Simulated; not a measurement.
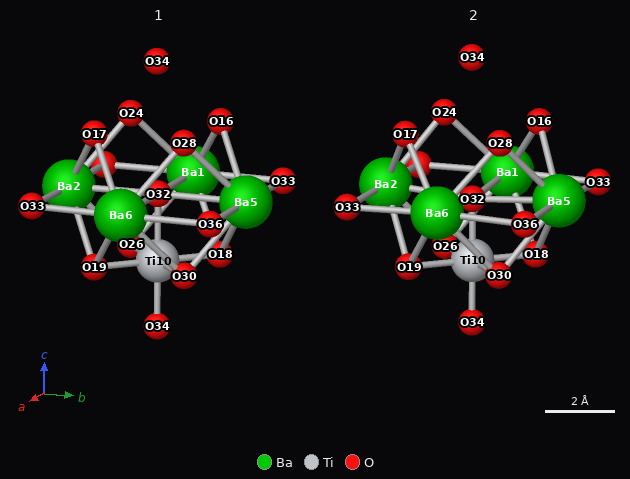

Two geometries of a defect cell of composition Ba8Ti7O24 (cell charge −2), drawn at one scale. One is the start of a relaxation, the other its converged end. The picture is a ball-and-stick view of the atoms within 4.2 Å of the atom that moves most (axes of the conventional cell (2 times the calculation's cell) (origin shifted)), seen slightly off an axis. Lengths and directions refer to the drawn axes.

Method: DFT, PBEsol, PAW, plane waves. Settings: plane-wave cutoff 420 eV; k-point mesh 1 × 1 × 1; mesh shifted by (0.25, 0.25, 0.25); collinear spin; atoms relaxed in a fixed cell; force threshold 0.03 eV/Å; at most 80 steps.

Q: Which geometry has the lower energy?

A: Structure 2 is the relaxed one. O32 moves most: 0.16 Å roughly along −c. By element the largest moves are O 0.16 Å, Ba 0.12 Å, Ti 0.11 Å. The cell doesn't change. Near-neighbour distances that change, for instance: Ti10–O32 2.015 → 1.845 Å, Ba1–O16 2.836 → 2.724 Å, Ti10–O34 1.956 → 1.848 Å, Ba1–O32 2.828 → 2.723 Å. Among the angles between lasting bonds that change: Ba2–O32–Ba5 179.1° → 172.0°, Ba1–O32–Ba6 178.5° → 171.9°, Ba2–O32–Ti10 88.8° → 94.0°. After 6 geometry steps the energy has fallen by 1.858 eV per cell of the calculation. The largest force component goes from 2.6 to 0.0087 eV/Å. Cost: 54 s on 7 threads of Arm Neoverse-V2, peak memory 1.5 GiB.

Limits of the set-up: the periodic images lie only 7.9 Å apart, so the values are limited by the cell's size; the cell is charged, on a uniform background, and energies carry no finite-size correction.
